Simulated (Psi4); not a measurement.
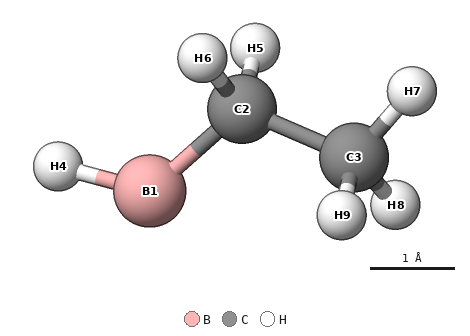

Fig. 1: The structure (ball-and-stick view, seen at a tilt; atoms are numbered from 1 in the order of the input). Bond lengths as drawn: B–C 1.56 Å, B–H 1.20 Å, C–C 1.53 Å and C–H 1.10 to 1.11 Å.

## Single-point calculation, with input and output: C2H6B (charge −1)

System: C2H6B, charge −1.
Method: MP2/def2-SVPD, RHF (Psi4 1.11).

The geometry was optimised with mp2/def2-SVPD.

**Input (run.py)**
```python
import psi4

psi4.set_memory(1600000000)
psi4.set_num_threads(1)
psi4.set_output_file('psi4.out', False)

with open('c2h6b.xyz') as f:
    atoms = ''.join(f.readlines()[2:])
geom = psi4.geometry('-1 1\n' + atoms + 'symmetry c1')

psi4.set_options({
    'basis': 'def2-SVPD',
    'num_frozen_docc': 3,
})

e = psi4.energy('mp2')
print(f'total energy {e:.8f} hartree = {e * 27.211386:.5f} eV')
```

**File c2h6b.xyz**
```
9
C2H6B
B     -1.429468     0.517080    -0.625174
C      0.083624     0.350324    -0.302811
C      0.509444    -0.734750     0.692029
H     -1.921958     1.314524    -1.377633
H      0.588933     0.210425    -1.279488
H      0.435719     1.348295     0.027209
H      1.599328    -0.750156     0.833215
H      0.200385    -1.729836     0.343997
H      0.044466    -0.571724     1.673893
```

Launch command:
```bash
python run.py
```

**The program's output**
```
Psi4 1.11 release

    SCF Algorithm Type (re)set to DF.

   => Loading Basis Set <=

    Name: DEF2-SVPD
    Role: ORBITAL
    Keyword: BASIS

         ---------------------------------------------------------
                                   SCF
                              RHF Reference
                        1 Threads,   1525 MiB Core
         ---------------------------------------------------------

  ==> Geometry <==

    Molecular point group: c1
    Full point group: C1

    Geometry (in Angstrom), charge = -1, multiplicity = 1:

       Center              X                  Y                   Z               Mass
    ------------   -----------------  -----------------  -----------------  -----------------
         B           -1.242740026412     0.495165895699    -0.576723609189    11.009305360000
         C            0.270351973588     0.328409895699    -0.254360609189    12.000000000000
         C            0.696171973588    -0.756664104301     0.740479390811    12.000000000000
         H           -1.735230026412     1.292609895699    -1.329182609189     1.007825032230
         H            0.775660973588     0.188510895699    -1.231037609189     1.007825032230
         H            0.622446973588     1.326380895699     0.075659390811     1.007825032230
         H            1.786055973588    -0.772070104301     0.881665390811     1.007825032230
         H            0.387112973588    -1.751750104301     0.392447390811     1.007825032230
         H            0.231193973588    -0.593638104301     1.722343390811     1.007825032230

  Running in c1 symmetry.

  Rotational constants: A =      1.33714  B =      0.28911  C =      0.26052 [cm^-1]
  Rotational constants: A =  40086.53450  B =   8667.23626  C =   7810.11185 [MHz]
  Nuclear repulsion =   62.725968898612123

  Charge       = -1
  Multiplicity = 1
  Electrons    = 24
  Nalpha       = 12
  Nbeta        = 12

  ==> Algorithm <==

  SCF Algorithm Type is DF.
  DIIS enabled.
  MOM disabled.
  Fractional occupation disabled.
  Guess Type is SAD.
  Energy threshold   = 1.00e-08
  Density threshold  = 1.00e-08
  Integral threshold = 1.00e-12

  ==> Primary Basis <==

  Basis Set: DEF2-SVPD
    Blend: DEF2-SVPD
    Number of shells: 48
    Number of basis functions: 108
    Number of Cartesian functions: 114
    Spherical Harmonics?: true
    Max angular momentum: 2

   => Loading Basis Set <=

    Name: (DEF2-SVPD AUX)
    Role: JKFIT
    Keyword: DF_BASIS_SCF

  ==> Integral Setup <==

  DFHelper Memory: AOs need 0.032 GiB; user supplied 1.118 GiB.
  SCF_SUBTYPE=INCORE selected. In-core MEM_DF algorithm will be used.
  Using in-core AOs.

  ==> MemDFJK: Density-Fitted J/K Matrices <==

    J tasked:                   Yes
    K tasked:                   Yes
    wK tasked:                   No
    Memory [MiB]:              1144
    Algorithm:                 Core
    Schwarz Cutoff:           1E-12
    Mask sparsity (%):       0.0857
    Fitting Condition:        1E-10

   => Auxiliary Basis Set <=

  Basis Set: (DEF2-SVPD AUX)
    Blend: DEF2-UNIVERSAL-JKFIT
    Number of shells: 111
    Number of basis functions: 333
    Number of Cartesian functions: 387
    Spherical Harmonics?: true
    Max angular momentum: 4

  Minimum eigenvalue in the overlap matrix is 3.3034381845E-04.
  Reciprocal condition number of the overlap matrix is 3.3039137105E-05.
    Using symmetric orthogonalization.

  ==> Pre-Iterations <==

  SCF Guess: Superposition of Atomic Densities via on-the-fly atomic UHF (no occupation information).

   -------------------------
    Irrep   Nso     Nmo
   -------------------------
     A        108     108
   -------------------------
    Total     108     108
   -------------------------

  ==> Iterations <==

                           Total Energy        Delta E     RMS |[F,P]|

   @DF-RHF iter SAD:  -102.94953492361127   -1.02950e+02   0.00000e+00
   @DF-RHF iter   1:  -103.52890393126867   -5.79369e-01   4.33744e-03 DIIS/ADIIS
   @DF-RHF iter   2:  -103.66287352939071   -1.33970e-01   2.35435e-03 DIIS/ADIIS
   @DF-RHF iter   3:  -103.70147918501158   -3.86057e-02   3.74356e-04 DIIS/ADIIS
   @DF-RHF iter   4:  -103.70417681937467   -2.69763e-03   1.05921e-04 DIIS/ADIIS
   @DF-RHF iter   5:  -103.70445779308741   -2.80974e-04   4.31357e-05 DIIS
   @DF-RHF iter   6:  -103.70452764518726   -6.98521e-05   1.58148e-05 DIIS
   @DF-RHF iter   7:  -103.70454461208178   -1.69669e-05   5.64246e-06 DIIS
   @DF-RHF iter   8:  -103.70454692895359   -2.31687e-06   1.61753e-06 DIIS
   @DF-RHF iter   9:  -103.70454709431711   -1.65364e-07   4.88688e-07 DIIS
   @DF-RHF iter  10:  -103.70454710326315   -8.94605e-09   1.68553e-07 DIIS
   @DF-RHF iter  11:  -103.70454710453272   -1.26957e-09   3.57339e-08 DIIS
   @DF-RHF iter  12:  -103.70454710457544   -4.27178e-11   7.37615e-09 DIIS
  Energy and wave function converged.

  ==> Post-Iterations <==

    Orbital Energies [Eh]
    ---------------------

    Doubly Occupied:

       1A    -11.057582     2A    -11.032307     3A     -7.373248
       4A     -0.834153     5A     -0.666571     6A     -0.429828
       7A     -0.424804     8A     -0.386810     9A     -0.328771
      10A     -0.316748    11A     -0.261367    12A      0.008418

    Virtual:

      13A      0.244865    14A      0.246845    15A      0.276355
      16A      0.293288    17A      0.325934    18A      0.337459
      19A      0.353982    20A      0.357037    21A      0.388096
      22A      0.396020    23A      0.405273    24A      0.408542
      25A      0.424621    26A      0.439650    27A      0.450817
      28A      0.467975    29A      0.513120    30A      0.515122
      31A      0.532020    32A      0.563745    33A      0.572391
      34A      0.575597    35A      0.587726    36A      0.609995
      37A      0.625762    38A      0.636722    39A      0.637653
      40A      0.646491    41A      0.654137    42A      0.666116
      43A      0.669172    44A      0.688626    45A      0.708805
      46A      0.709242    47A      0.727269    48A      0.738713
      49A      0.738926    50A      0.769427    51A      0.778650
      52A      0.780230    53A      0.782635    54A      0.792045
      55A      0.837055    56A      0.842102    57A      0.850446
      58A      1.015235    59A      1.019788    60A      1.035817
      61A      1.140954    62A      1.225724    63A      1.294131
      64A      1.315162    65A      1.316074    66A      1.355903
      67A      1.394738    68A      1.398592    69A      1.433595
      70A      1.435004    71A      1.444483    72A      1.556385
      73A      1.599179    74A      1.634210    75A      1.708874
      76A      1.713172    77A      1.756507    78A      1.822902
      79A      1.999905    80A      2.027595    81A      2.031243
      82A      2.051148    83A      2.095963    84A      2.117705
      85A      2.270151    86A      2.275643    87A      2.326774
      88A      2.380101    89A      2.435591    90A      2.465758
      91A      2.472308    92A      2.480929    93A      2.578323
      94A      2.580499    95A      2.668239    96A      2.724479
      97A      2.842293    98A      2.911904    99A      2.961670
     100A      3.017626   101A      3.138081   102A      3.142507
     103A      3.249629   104A      3.371346   105A      3.524595
     106A      3.578693   107A      3.628490   108A      3.687805

    Final Occupation by Irrep:
              A
    DOCC [    12 ]
    NA   [    12 ]
    NB   [    12 ]

  @DF-RHF Final Energy:  -103.70454710457544

   => Energetics <=

    Nuclear Repulsion Energy =             62.7259688986121233
    One-Electron Energy =                -266.6534854217411521
    Two-Electron Energy =                 100.2229694185536033
    Total Energy =                       -103.7045471045754397

Computation Completed

Properties will be evaluated at   0.000000,   0.000000,   0.000000 [a0]

Properties computed using the SCF density matrix

 Multipole Moments:

 ------------------------------------------------------------------------------------
     Multipole            Electronic (a.u.)      Nuclear  (a.u.)        Total (a.u.)
 ------------------------------------------------------------------------------------

 L = 1.  Multiply by 2.5417464519 to convert [e a0] to [Debye]
 Dipole X            :         -0.2090774            3.1231209            2.9140435
 Dipole Y            :          0.8346014           -0.7627925            0.0718089
 Dipole Z            :         -0.7516442            1.0298818            0.2782377
 Magnitude           :                                                    2.9281772

 ------------------------------------------------------------------------------------

	total time  =          2 seconds =       0.03 minutes

  //>>>>>>>>>>>>>>>>>>>>>>>>>>>>>>>>>>>//
  //               DFMP2               //
  //<<<<<<<<<<<<<<<<<<<<<<<<<<<<<<<<<<<//

   => Loading Basis Set <=

    Name: (DEF2-SVPD AUX)
    Role: RIFIT
    Keyword: DF_BASIS_MP2

	 --------------------------------------------------------
	                          DF-MP2
	      2nd-Order Density-Fitted Moller-Plesset Theory
	              RMP2 Wavefunction,   1 Threads

	 --------------------------------------------------------

   => Auxiliary Basis Set <=

  Basis Set: (DEF2-SVPD AUX)
    Blend: DEF2-SVPD-RI
    Number of shells: 114
    Number of basis functions: 330
    Number of Cartesian functions: 375
    Spherical Harmonics?: true
    Max angular momentum: 3

	 --------------------------------------------------------
	                 NBF =   108, NAUX =   330
	 --------------------------------------------------------
	   CLASS    FOCC     OCC    AOCC    AVIR     VIR    FVIR
	   PAIRS       3      12       9      96      96       0
	 --------------------------------------------------------

	-----------------------------------------------------------
	 ==================> DF-MP2 Energies <====================
	-----------------------------------------------------------
	 Reference Energy          =    -103.7045471045754397 [Eh]
	 Singles Energy            =      -0.0000000000000000 [Eh]
	 Same-Spin Energy          =      -0.0871694002425112 [Eh]
	 Opposite-Spin Energy      =      -0.3193728106521455 [Eh]
	 Correlation Energy        =      -0.4065422108946567 [Eh]
	 Total Energy              =    -104.1110893154700960 [Eh]
	-----------------------------------------------------------
	 ================> DF-SCS-MP2 Energies <==================
	-----------------------------------------------------------
	 SCS Same-Spin Scale       =       0.3333333333333333 [-]
	 SCS Opposite-Spin Scale   =       1.2000000000000000 [-]
	 SCS Same-Spin Energy      =      -0.0290564667475037 [Eh]
	 SCS Opposite-Spin Energy  =      -0.3832473727825746 [Eh]
	 SCS Correlation Energy    =      -0.4123038395300783 [Eh]
	 SCS Total Energy          =    -104.1168509441055221 [Eh]
	-----------------------------------------------------------

	total time  =          1 seconds =       0.02 minutes
```

**Standard output**
```
total energy -104.11108932 hartree = -2833.00704 eV
```

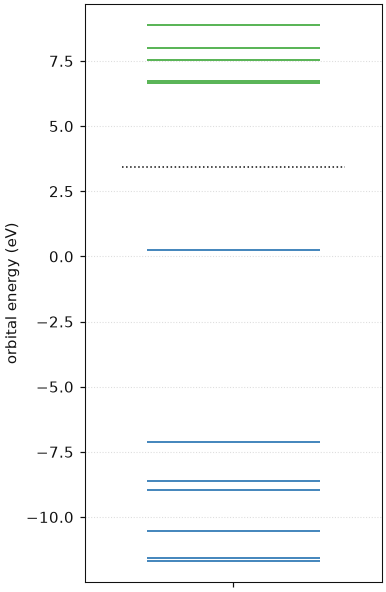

Fig. 2: Orbital energies near the frontier (SCF reference); the dotted line parts filled from empty levels, and levels within 0.02 eV of each other stand side by side. Highest filled 0.23 eV, lowest empty 6.66 eV, 6.43 eV apart.

**Summary**

| quantity | value |
| --- | --- |
| outcome | converged |
| total energy | −104.111089 hartree |
| SCF energy | −103.704547 hartree |
| MP2 energy | −104.111089 hartree |
| correlation energy | −0.406542 hartree |
| basis functions | 108 |
| HOMO of the SCF reference | 0.23 eV |
| LUMO of the SCF reference | 6.66 eV |
| hardware | 1 thread of Intel Xeon @ 2.50GHz (Skylake/Cascade Lake), 176 GiB of memory available, shared host |
| wall time | 4.5 s |
| peak memory | 0.22 GiB |

**Remarks**

Further notes kept with the run: unbound anion.
